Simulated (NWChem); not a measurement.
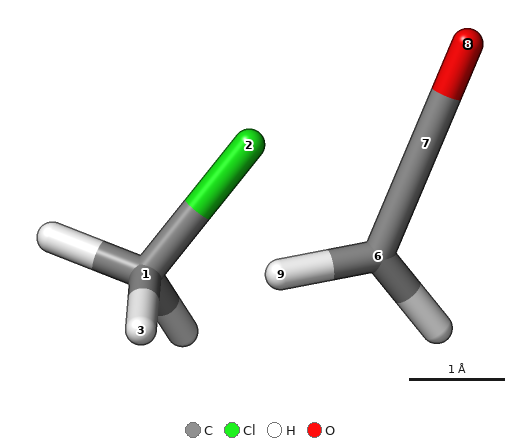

**Figure 1.** The structure as given in the input (stick view, seen at a tilt; atoms are numbered from 1 in the order of the input).

Single-point calculation, with input and output: C₃H₅ClO

System: C₃H₅ClO.
Method: SVWN5/STO-3G, RKS (NWChem 7.3.0).

Input:
```
start m1
memory stack 880 mb heap 220 mb global 1100 mb
geometry noautosym nocenter noautoz
 C       -0.130880       0.024720       0.059600
 Cl       1.459420      -0.276080      -0.664200
 H       -0.294780      -0.700680       0.853000
 H       -0.889980      -0.082380      -0.711800
 H       -0.143780       1.034420       0.463400
 C        1.790420      -3.146830       0.487590
 C        3.050780      -3.084680       0.147360
 O        4.165930      -3.029680      -0.153590
 H        1.457810      -2.649440       1.386420
 H        1.098770      -3.694730      -0.134860
end
basis spherical bse
 * library STO-3G
end
dft
 xc slater vwn_5
 grid fine
 convergence energy 1e-08
 iterations 100
 mulliken
 print low
end
task dft
```

Machine: 1 thread of Intel Xeon (Sapphire Rapids), 16 GiB of memory available, shared host.

Run as:
```bash
nwchem m1.nw > m1.out
```

What the program printed:
```
Northwest Computational Chemistry Package (NWChem) 7.3.0
             --------------------------------------------------------

           Job information
           ---------------

    nwchem branch   = 7.3.0
    use scalapack   = T
    input           = m1.nw
    prefix          = m1.
    data base       = ./m1.db
    status          = startup
    nproc           =        1

           Memory information
           ------------------

    heap     =     28835836 doubles =      220.0 Mbytes
    stack    =    115343361 doubles =      880.0 Mbytes
    global   =    144179200 doubles =     1100.0 Mbytes (distinct from heap & stack)
    total    =    288358397 doubles =     2200.0 Mbytes
    verify   = yes
    hardfail = no

           Directory information
           ---------------------

  0 permanent = .
  0 scratch   = .

                                NWChem Input Module
                                -------------------

 Scaling coordinates for geometry "geometry" by  1.889725989
 (inverse scale =  0.529177249)

                             Geometry "geometry" -> ""
                             -------------------------

 Output coordinates in angstroms (scale by  1.889725989 to convert to a.u.)

  No.       Tag          Charge          X              Y              Z
 ---- ---------------- ---------- -------------- -------------- --------------
    1 C                    6.0000    -0.13088000     0.02472000     0.05960000
    2 Cl                  17.0000     1.45942000    -0.27608000    -0.66420000
    3 H                    1.0000    -0.29478000    -0.70068000     0.85300000
    4 H                    1.0000    -0.88998000    -0.08238000    -0.71180000
    5 H                    1.0000    -0.14378000     1.03442000     0.46340000
    6 C                    6.0000     1.79042000    -3.14683000     0.48759000
    7 C                    6.0000     3.05078000    -3.08468000     0.14736000
    8 O                    8.0000     4.16593000    -3.02968000    -0.15359000
    9 H                    1.0000     1.45781000    -2.64944000     1.38642000
   10 H                    1.0000     1.09877000    -3.69473000    -0.13486000

      Atomic Mass
      -----------

      C                 12.000000
      Cl                34.968850
      H                  1.007825
      O                 15.994910

 Effective nuclear repulsion energy (a.u.)     191.2960995594

            Nuclear Dipole moment (a.u.)
            ----------------------------
        X                 Y               Z
 ---------------- ---------------- ----------------
   165.5920396533  -136.5598202428   -12.2769072410

            XYZ format geometry
            -------------------
    10
 geometry
 C                    -0.13088000     0.02472000     0.05960000
 Cl                    1.45942000    -0.27608000    -0.66420000
 H                    -0.29478000    -0.70068000     0.85300000
 H                    -0.88998000    -0.08238000    -0.71180000
 H                    -0.14378000     1.03442000     0.46340000
 C                     1.79042000    -3.14683000     0.48759000
 C                     3.05078000    -3.08468000     0.14736000
 O                     4.16593000    -3.02968000    -0.15359000
 H                     1.45781000    -2.64944000     1.38642000
 H                     1.09877000    -3.69473000    -0.13486000

 ==============================================================================
                                internuclear distances
 ------------------------------------------------------------------------------
       center one      |      center two      | atomic units |  angstroms
 ------------------------------------------------------------------------------
    2 Cl               |   1 C                |     3.35043  |     1.77297
    3 H                |   1 C                |     2.05499  |     1.08745
    4 H                |   1 C                |     2.05517  |     1.08755
    5 H                |   1 C                |     2.05513  |     1.08753
    7 C                |   6 C                |     2.46978  |     1.30695
    8 O                |   7 C                |     2.18519  |     1.15635
    9 H                |   6 C                |     2.04049  |     1.07978
   10 H                |   6 C                |     2.04057  |     1.07982
 ------------------------------------------------------------------------------
                         number of included internuclear distances:          8
 ==============================================================================

 ==============================================================================
                                 internuclear angles
 ------------------------------------------------------------------------------
        center 1       |       center 2       |       center 3       |  degrees
 ------------------------------------------------------------------------------
    2 Cl               |   1 C                |   3 H                |   108.65
    2 Cl               |   1 C                |   4 H                |   108.65
    2 Cl               |   1 C                |   5 H                |   108.65
    3 H                |   1 C                |   4 H                |   110.28
    3 H                |   1 C                |   5 H                |   110.28
    4 H                |   1 C                |   5 H                |   110.27
    7 C                |   6 C                |   9 H                |   119.46
    7 C                |   6 C                |  10 H                |   119.46
    9 H                |   6 C                |  10 H                |   121.08
    6 C                |   7 C                |   8 O                |   180.00
 ------------------------------------------------------------------------------
                            number of included internuclear angles:         10
 ==============================================================================

 Summary of "ao basis" -> "" (spherical)
 ------------------------------------------------------------------------------
       Tag                 Description            Shells   Functions and Types
 ---------------- ------------------------------  ------  ---------------------
 *                           STO-3G                   on all atoms

                                 NWChem DFT Module
                                 -----------------

                      Basis "ao basis" -> "ao basis" (spherical)
                      -----
  [basis functions not shown]

 Summary of "ao basis" -> "ao basis" (spherical)
 ------------------------------------------------------------------------------
       Tag                 Description            Shells   Functions and Types
 ---------------- ------------------------------  ------  ---------------------
 C                           STO-3G                  3        5   2s1p
 Cl                          STO-3G                  5        9   3s2p
 H                           STO-3G                  1        1   1s
 O                           STO-3G                  3        5   2s1p

  Caching 1-el integrals
   Time after variat. SCF:      0.1

     ---------------------------------------------
      Total Density - Mulliken Population Analysis
     ---------------------------------------------

    Atom       Charge   Shell Charges
 -----------   ------   -------------------------------------------------------
    1 C    6     5.74   1.99  1.27  2.48
    2 Cl  17    17.41   2.00  2.00  5.99  1.94  5.48
    3 H    1     0.95   0.95
    4 H    1     0.95   0.95
    5 H    1     0.95   0.95
    6 C    6     6.47   1.99  1.25  3.23
    7 C    6     5.21   2.00  1.08  2.13
    8 O    8     8.57   2.00  1.84  4.74
    9 H    1     0.88   0.88
   10 H    1     0.88   0.88
   Time prior to 1st pass:      0.1

           Memory utilization after 1st SCF pass:
           Heap Space remaining (MW):        0.00                 468
          Stack Space remaining (MW):      115.34           115342924

   convergence    iter        energy       DeltaE   RMS-Dens  Diis-err    time
 ---------------- ----- ----------------- --------- --------- ---------  ------
 d= 0,ls=0.0,diis     1   -641.8177535598 -8.33D+02  8.26D-02  1.25D+00     0.5
 d= 0,ls=0.0,diis     2   -640.8668205935  9.51D-01  6.79D-02  8.69D+00     0.7
 d= 0,ls=0.0,diis     3   -641.8938360761 -1.03D+00  3.09D-02  6.56D-01     0.9
 d= 0,ls=0.0,diis     4   -641.9884017295 -9.46D-02  9.86D-03  1.01D-01     1.1
 d= 0,ls=0.0,diis     5   -642.0041370023 -1.57D-02  2.55D-03  9.10D-03     1.3
  Resetting Diis
 d= 0,ls=0.0,diis     6   -642.0055238926 -1.39D-03  3.06D-04  9.54D-05     1.5
 d= 0,ls=0.0,diis     7   -642.0055379961 -1.41D-05  2.04D-04  4.52D-06     1.7
 d= 0,ls=0.0,diis     8   -642.0055354859  2.51D-06  1.50D-04  1.89D-05     1.9
 d= 0,ls=0.0,diis     9   -642.0055387334 -3.25D-06  3.96D-05  1.99D-06     2.1
 d= 0,ls=0.0,diis    10   -642.0055389612 -2.28D-07  1.32D-05  3.48D-07     2.3
 d= 0,ls=0.0,diis    11   -642.0055390100 -4.88D-08  7.35D-07  5.33D-10     2.5
 d= 0,ls=0.0,diis    12   -642.0055390101 -8.31D-11  2.60D-07  4.85D-11     2.7

         Total DFT energy =     -642.005539010118
      One electron energy =    -1267.672239296909
           Coulomb energy =      486.067715286868
    Exchange-Corr. energy =      -51.697114559429
 Nuclear repulsion energy =      191.296099559353

 Numeric. integr. density =       48.000007538738

     Total iterative time =      2.6s

     ---------------------------------------------
      Total Density - Mulliken Population Analysis
     ---------------------------------------------

    Atom       Charge   Shell Charges
 -----------   ------   -------------------------------------------------------
    1 C    6     6.26   1.99  1.24  3.04
    2 Cl  17    17.13   2.00  2.00  5.98  1.97  5.18
    3 H    1     0.87   0.87
    4 H    1     0.87   0.87
    5 H    1     0.87   0.87
    6 C    6     6.30   1.99  1.10  3.21
    7 C    6     5.83   1.99  1.04  2.79
    8 O    8     8.11   2.00  1.88  4.24
    9 H    1     0.89   0.89
   10 H    1     0.88   0.88

     -------------------------------------------
      Total Density - Lowdin Population Analysis
     -------------------------------------------

    Atom       Charge   Shell Charges
 -----------   ------   -------------------------------------------------------
    1 C    6     6.15   1.98  1.06  3.10
    2 Cl  17    17.10   2.00  2.00  5.98  1.92  5.20
    3 H    1     0.92   0.92
    4 H    1     0.92   0.92
    5 H    1     0.92   0.92
    6 C    6     6.28   1.98  0.99  3.31
    7 C    6     5.88   1.99  1.02  2.87
    8 O    8     8.01   2.00  1.72  4.28
    9 H    1     0.92   0.92
   10 H    1     0.92   0.92

 Task  times  cpu:        2.7s     wall:        2.7s
 Total times  cpu:        2.7s     wall:        2.7s
```

Key numbers:

| quantity | value |
| --- | --- |
| outcome | converged |
| total energy | −642.005539 hartree |
| wall time | 3.3 s |
| peak memory | 0.12 GiB |
